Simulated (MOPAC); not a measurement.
**CH4BNO2 (SMILES NB(O)C=O): PM3**

What is the vertical ionisation energy of CH4BNO2 at PM3? 

The calculation is run with MOPAC 23.2.5.

4 further runs of the same task are left out: 2 that didn't finish, 2 set aside as unsound or not needed.

### 1 The structure to begin with

CH4BNO2 has 9 atoms, charge 0, and is taken as a singlet. SMILES: `NB(O)C=O`. The shape was relaxed beforehand at PM3. This is one conformer, not always the lowest.

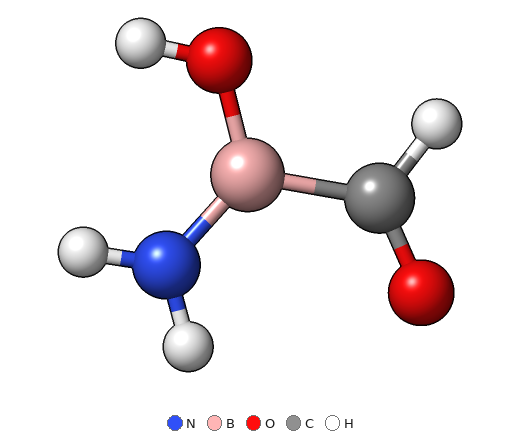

The structure, seen from a chosen angle (nitrogen blue, boron pink, oxygen red, carbon grey, hydrogen white).

### 2 The harmonic vibrations at PM3

The input, run.mop:

```
PM3 FORCE THERMO SINGLET THREADS=1 AUX(PRECISION=6)
frequencies of CH4BNO2
NB(O)C=O
N      0.897174 +1     0.107204 +1    -0.981834 +1
B     -0.001633 +1    -0.255030 +1     0.059163 +1
O     -0.156181 +1    -1.545839 +1     0.527953 +1
C     -0.918276 +1     0.804561 +1     0.783146 +1
O     -0.894159 +1     1.989875 +1     0.539306 +1
H      1.479400 +1    -0.544178 +1    -1.447747 +1
H      0.997086 +1     1.037451 +1    -1.304652 +1
H      0.378542 +1    -2.207529 +1     0.117818 +1
H     -1.617142 +1     0.441839 +1     1.552099 +1
```

The run is started by

```bash
mopac run.mop
```

run.out:

```text
MOPAC v23.2.5
PM3 CALCULATION RESULTS
[...]
           Empirical Formula: C H4 N O2 B  =     9 atoms
      MOLECULAR POINT GROUP   :   Cs
[...]
 DIPOLE           X         Y         Z       TOTAL
 POINT-CHG.    -1.459     1.772    -0.066     2.297
 HYBRID        -0.790     0.983    -0.005     1.261
 SUM           -2.249     2.756    -0.072     3.558
          GRADIENT NORM =   0.04331
[...]
          ZERO POINT ENERGY      40.401 KCAL/MOL
[...]
 FREQUENCY            71.76         C 4 -- O 5         +57.3% (545.5%)      0.1%
[...]
 FREQUENCY           222.20         N 1 -- B 2         +30.2% (293.6%)      0.3%
[...]
 FREQUENCY          2952.25         C 4 -- H 9         +97.0% (100.0%)     99.9%
[...]
 FREQUENCY          3463.71         N 1 -- H 6         +51.0% ( 73.8%)     97.4%
[...]
 FREQUENCY          3571.06         N 1 -- H 7         +51.4% ( 69.9%)     98.4%
[...]
 FREQUENCY          3906.76         O 3 -- H 8         +99.6% (100.0%)     99.9%
[...]
   TEMP. (K)   PARTITION FUNCTION   H.O.F.    ENTHALPY  HEAT CAPACITY ENTROPY
                                   KCAL/MOL   CAL/MOLE    CAL/K/MOL  CAL/K/MOL
 298.00  VIB.     0.1019D+02                  1859.8968    13.8306    10.8538
         ROT.     0.8944D+05                   888.2803     2.9808    25.6376
         INT.     0.9111D+06                  2748.1771    16.8115    36.4914
         TRA.     0.6012D+27                  1480.4672     4.9680    38.7719
         TOT.                     -134.264    4228.6443    21.7795    75.2633
 200.00  VIB.     0.3811D+01                   746.1322     8.7518     6.3891
         ROT.     0.4918D+05                   596.1613     2.9808    24.4489
[...]
           FORCE CONSTANT IN CARTESIAN COORDINATES (Millidynes/A)
    ATOM   CHEMICAL       X               Y               Z
   NUMBER   SYMBOL  FORCE CONSTANT  FORCE CONSTANT  FORCE CONSTANT
      1       N       10.871155       10.501693        0.549453
      2       B        7.944889        7.388148        1.520416
      3       O        5.148022       10.985458        0.341390
      4       C        9.552846       15.057092        2.273275
      5       O        3.360615       13.463560        0.253735
      6       H        2.568819        5.257302        0.172164
      7       H        2.515966        5.300851        0.175878
      8       H        2.365153        6.801681        0.144908
      9       H        4.783992        0.802133        0.268090
[...]
 * JOB ENDED NORMALLY *
[...]
```

Run time: 0.16 s. Hardware: 1 thread of Arm Neoverse N1, shared host.

### 3 The doublet cation: the energy at PM3

The input, mol.mop:

```
PM3 DOUBLET 1SCF DISP CHARGE=1 AUX(PRECISION=6) THREADS=1


N      0.897174 +1     0.107204 +1    -0.981834 +1
B     -0.001633 +1    -0.255030 +1     0.059163 +1
O     -0.156181 +1    -1.545839 +1     0.527953 +1
C     -0.918276 +1     0.804561 +1     0.783146 +1
O     -0.894159 +1     1.989875 +1     0.539306 +1
H      1.479400 +1    -0.544178 +1    -1.447747 +1
H      0.997086 +1     1.037451 +1    -1.304652 +1
H      0.378542 +1    -2.207529 +1     0.117818 +1
H     -1.617142 +1     0.441839 +1     1.552099 +1
```

The run is started by

```bash
mopac mol.mop
```

mol.out:

```text
MOPAC v23.2.5
PM3 CALCULATION RESULTS
[...]
           Empirical Formula: C H4 N O2 B  =     9 atoms
      MOLECULAR POINT GROUP   :   Cs
[...]
     SCF FIELD WAS ACHIEVED
[...]
                              SUM =         80.57522 KCAL/MOL = FINAL HEAT OF FORMATION
          TOTAL ENERGY            =      -1018.74806 EV
          ELECTRONIC ENERGY       =      -3010.77177 EV
          CORE-CORE REPULSION     =       1992.02371 EV
          COSMO AREA              =        105.81 SQUARE ANGSTROMS
          COSMO VOLUME            =         89.05 CUBIC ANGSTROMS
          IONIZATION POTENTIAL    =         15.368566 EV
          ALPHA SOMO LUMO (EV)    =        -15.369 -6.986
          BETA  SOMO LUMO (EV)    =        -15.464 -8.633
          NO. OF ALPHA ELECTRONS  =         14
          NO. OF BETA  ELECTRONS  =         13
          MOLECULAR WEIGHT        =         72.8581         POINT GROUP:  Cs
[...]
                             CARTESIAN COORDINATES
   1    N        0.897174000     0.107204000    -0.981834000
   2    B       -0.001633000    -0.255030000     0.059163000
   3    O       -0.156181000    -1.545839000     0.527953000
   4    C       -0.918276000     0.804561000     0.783146000
   5    O       -0.894159000     1.989875000     0.539306000
   6    H        1.479400000    -0.544178000    -1.447747000
   7    H        0.997086000     1.037451000    -1.304652000
   8    H        0.378542000    -2.207529000     0.117818000
   9    H       -1.617142000     0.441839000     1.552099000
           Empirical Formula: C H4 N O2 B  =     9 atoms
      MOLECULAR POINT GROUP   :   Cs
[...]
              NET ATOMIC CHARGES AND DIPOLE CONTRIBUTIONS
  ATOM NO.   TYPE          CHARGE      No. of ELECS.   s-Pop       p-Pop
    1          N           0.390584        4.6094     1.19355     3.41587
    2          B          -0.348730        3.3487     0.98092     2.36781
    3          O          -0.148812        6.1488     1.70241     4.44640
    4          C           0.402179        3.5978     1.20912     2.38870
    5          O           0.119060        5.8809     1.85580     4.02514
    6          H           0.069255        0.9307     0.93074
    7          H           0.047787        0.9522     0.95221
    8          H           0.251999        0.7480     0.74800
    9          H           0.216679        0.7833     0.78332
 DIPOLE           X         Y         Z       TOTAL
 POINT-CHG.    -0.066     1.332    -0.330     1.374
 HYBRID         0.215    -0.099    -0.215     0.319
 SUM            0.149     1.233    -0.544     1.356
[...]
                    (S**2)  =    0.765712
[...]
 * JOB ENDED NORMALLY *
[...]
```

It took 0.04 s on 1 thread of Arm Neoverse N1, shared host.

### 4 Outcome

At PM3:

| quantity | value |
| --- | --- |
| run 2, PM3: heat of formation | -134.3 kcal/mol |
| run 2, PM3: lowest harmonic wavenumber | 72 cm⁻¹ |
| run 2, PM3: highest harmonic wavenumber | 3907 cm⁻¹ |
| run 2, PM3: zero-point energy | 169.0 kJ/mol |
| doublet cation: total energy | -37.43830 Eh |
| doublet cation: HOMO energy (over α and β) | -15.37 eV |
| doublet cation: LUMO energy (over α and β) | -8.63 eV |
| doublet cation: heat of formation | 80.6 kcal/mol |
| doublet cation: ⟨S²⟩ | 0.766 |
| vertical ionisation energy (to the doublet cation) | 9.316 eV |

**Reading.** The vertical ionisation energy comes to 9.32 eV (215 kcal/mol). All 21 modes (run 2, PM3) are real, so the shape is a minimum at this level.
